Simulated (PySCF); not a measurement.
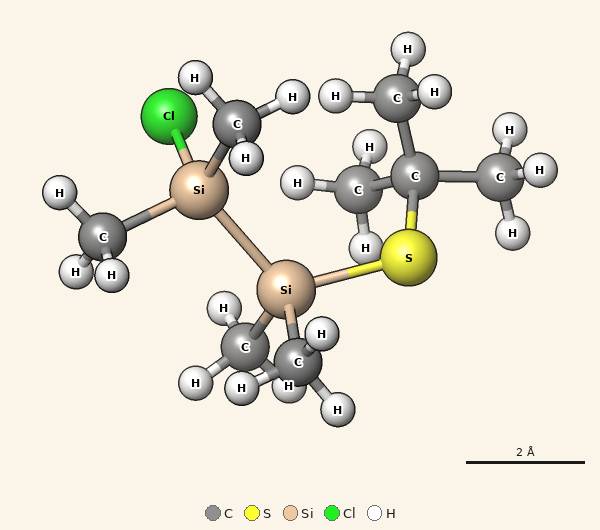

**Figure 1.** The structure as given in the input (ball-and-stick view, seen at a tilt).

# C$_{8}$H$_{21}$ClSSi$_{2}$: NMR shielding calculation

C$_{8}$H$_{21}$ClSSi$_{2}$, SMILES CC(C)(C)S[Si](C)(C)[Si](C)(C)Cl, computed with GIAO HCTH407/6-31G* NMR shielding, non-relativistic, gas phase (PySCF 2.14.0).

The geometry comes from this level: GFN2-xTB. Figures and captions count atoms from 1; the log counts them from 0 in places.

Input file:
```
{"job": {"xc": "HCTH407", "basis": "6-31G*", "kind": "nmr", "pop": false}, "charge": 0, "multiplicity": 1}
C      2.255298    -0.609702    -1.177600
C      2.348849     0.386118    -0.032979
C      3.771433     0.434060     0.516521
C      1.901185     1.771752    -0.475144
S      1.299052    -0.158185     1.406705
Si    -0.615049    -0.896678     0.693122
C     -0.419901    -2.624544    -0.111221
C     -1.521410    -1.142616     2.352233
Si    -1.910315     0.526300    -0.645951
C     -2.073630     2.316525    -0.001071
C     -3.663446    -0.204940    -0.825550
Cl    -1.171172     0.656491    -2.567326
H      2.449387    -1.619683    -0.824699
H      2.997310    -0.361480    -1.935365
H      1.272358    -0.577084    -1.641413
H      3.825550     1.111991     1.364684
H      4.459784     0.778342    -0.253067
H      4.081718    -0.553399     0.849172
H      1.890746     2.453910     0.371930
H      0.905934     1.735155    -0.910787
H      2.589296     2.159864    -1.224703
H     -1.364321    -3.160253    -0.079532
H     -0.116768    -2.563471    -1.152211
H      0.317089    -3.228234     0.412547
H     -2.500834    -1.584213     2.199315
H     -1.656282    -0.201247     2.875020
H     -0.959182    -1.798468     3.009358
H     -2.586941     2.333467     0.955475
H     -1.104617     2.785527     0.142512
H     -2.639178     2.938714    -0.690659
H     -4.157110    -0.278512     0.138265
H     -4.288786     0.407946    -1.469329
H     -3.632986    -1.201632    -1.256334
```

The first line tells a small driver script what to run in PySCF; the rest is the geometry in Å.

Command:
```bash
OMP_NUM_THREADS=1 python <driver script> task.json out
```

Output:
```
coarse grid: 28208 points
cycle   1  E = -1754.9899618110  dE =  5.020e-01  |g| = 1.008e+00  |ddm| = 5.065e+00
cycle   2  E = -1754.6754974331  dE =  3.145e-01  |g| = 1.435e+00  |ddm| = 2.789e+00
cycle   3  E = -1755.2703919422  dE = -5.949e-01  |g| = 1.260e-01  |ddm| = 1.756e+00
cycle   4  E = -1755.2753216978  dE = -4.930e-03  |g| = 4.147e-02  |ddm| = 2.694e-01
cycle   5  E = -1755.2757302704  dE = -4.086e-04  |g| = 1.806e-02  |ddm| = 7.807e-02
cycle   6  E = -1755.2758206597  dE = -9.039e-05  |g| = 4.513e-03  |ddm| = 3.129e-02
cycle   7  E = -1755.2758260939  dE = -5.434e-06  |g| = 1.282e-03  |ddm| = 7.817e-03
final grid: 249824 points
cycle   8  E = -1755.1136905284  dE = -1.469e-04  |g| = 1.197e-02  |ddm| = 7.300e-02
cycle   9  E = -1755.1136337105  dE =  5.682e-05  |g| = 1.864e-02  |ddm| = 3.137e-02
cycle  10  E = -1755.1137280776  dE = -9.437e-05  |g| = 1.996e-03  |ddm| = 2.128e-02
cycle  11  E = -1755.1137291864  dE = -1.109e-06  |g| = 4.982e-04  |ddm| = 3.275e-03
cycle  12  E = -1755.1137292472  dE = -6.078e-08  |g| = 1.325e-04  |ddm| = 6.475e-04
cycle  13  E = -1755.1137292522  dE = -5.010e-09  |g| = 3.595e-05  |ddm| = 2.556e-04
cycle  14  E = -1755.1137292526  dE = -3.838e-10  |g| = 1.095e-05  |ddm| = 7.653e-05
```

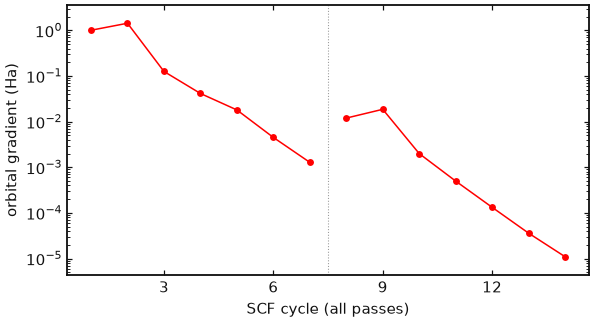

**Figure 2.** Convergence of the self-consistent field: orbital gradient against the SCF cycle. The dotted line marks the change from a coarse to the final integration grid. The first 7 cycles use a coarse grid, the final grid takes over at cycle 8, and the field converges after 14 cycles in all.

```
converged SCF energy = -1755.1137292526

GIAO shielding tensors (ppm)
atom      isotropic    diamagn.    paramagn.     s11        s22        s33       span
  0 C      157.893     253.448     -95.555    143.912    147.518    182.250     38.338
  1 C      141.888     243.210    -101.323    128.600    130.353    166.710     38.110
  2 C      159.033     249.963     -90.930    140.001    148.116    188.983     48.982
  3 C      157.463     253.174     -95.711    140.467    147.884    184.037     43.570
  4 S      505.249    1062.512    -557.263    367.308    389.536    758.901    391.593
  5 Si     391.493     882.540    -491.048    349.772    400.538    424.168     74.396
  6 C      186.232     253.238     -67.005    174.830    187.342    196.524     21.694
  7 C      191.856     252.074     -60.218    184.063    193.318    198.187     14.124
  8 Si     368.366     880.057    -511.691    344.474    358.660    401.964     57.490
  9 C      187.196     252.834     -65.637    178.393    186.341    196.855     18.462
 10 C      186.968     250.624     -63.656    176.765    187.168    196.970     20.205
 11 Cl     960.374    1152.430    -192.056    935.990    959.512    985.620     49.631
 12 H       30.706      34.166      -3.460     27.094     30.408     34.617      7.523
 13 H       31.041      33.771      -2.730     27.009     28.872     37.242     10.233
 14 H       30.350      35.127      -4.778     26.523     29.527     34.999      8.476
 15 H       30.796      31.327      -0.531     26.879     28.803     36.705      9.826
 16 H       31.268      31.279      -0.011     27.325     28.427     38.052     10.728
 17 H       30.760      31.165      -0.405     26.657     29.034     36.590      9.933
 18 H       30.737      33.907      -3.170     27.937     28.958     35.315      7.378
 19 H       30.317      34.951      -4.635     25.209     29.318     36.423     11.214
 20 H       31.072      33.712      -2.640     26.960     28.993     37.264     10.304
 21 H       32.258      31.824       0.434     27.873     30.045     38.855     10.981
 22 H       31.582      33.365      -1.783     28.179     31.111     35.457      7.278
 23 H       32.009      32.153      -0.143     27.946     30.109     37.973     10.027
 24 H       32.581      31.572       1.009     27.895     30.757     39.092     11.197
 25 H       32.345      32.467      -0.123     28.194     30.534     38.306     10.112
 26 H       32.077      31.105       0.971     27.390     30.223     38.617     11.227
 27 H       32.321      31.755       0.566     28.338     29.973     38.652     10.314
 28 H       31.649      33.057      -1.408     26.499     31.524     36.926     10.427
 29 H       31.946      29.858       2.088     28.030     29.382     38.424     10.394
 30 H       32.422      30.654       1.769     27.975     30.726     38.566     10.591
 31 H       31.914      28.747       3.166     27.654     29.632     38.456     10.802
 32 H       32.042      30.932       1.110     27.938     30.863     37.326      9.388
```

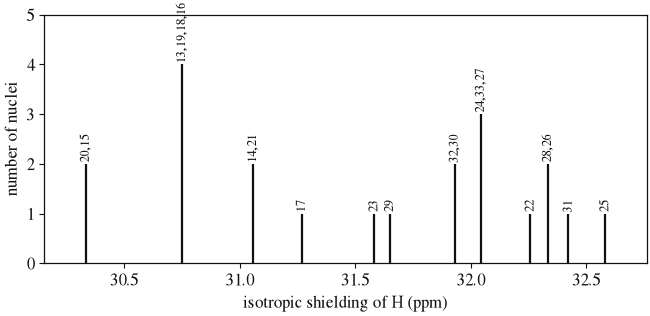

**Figure 3.** Isotropic shieldings of the hydrogen nuclei in this fixed geometry, labelled by atom number; shielding grows to the right, so chemical shift grows to the left. The least shielded is H20 (30.3 ppm), the most shielded H25 (32.6 ppm).

Results in brief:

```tsv
quantity	value
outcome	converged
total energy	−1755.113729 hartree
HOMO	−5.27 eV
LUMO	−0.67 eV
dipole moment	1.15 D
isotropic shielding, C	141.9 to 191.9 ppm
isotropic shielding, S	505.2 ppm
isotropic shielding, Si	368.4 to 391.5 ppm
isotropic shielding, Cl	960.4 ppm
isotropic shielding, H	30.3 to 32.6 ppm
hardware	1 CPU thread, shared host
wall time	3.1 min
peak memory	1.1 GiB
```

Hardware used: one thread of Arm Neoverse N1. The machine was shared with other jobs.
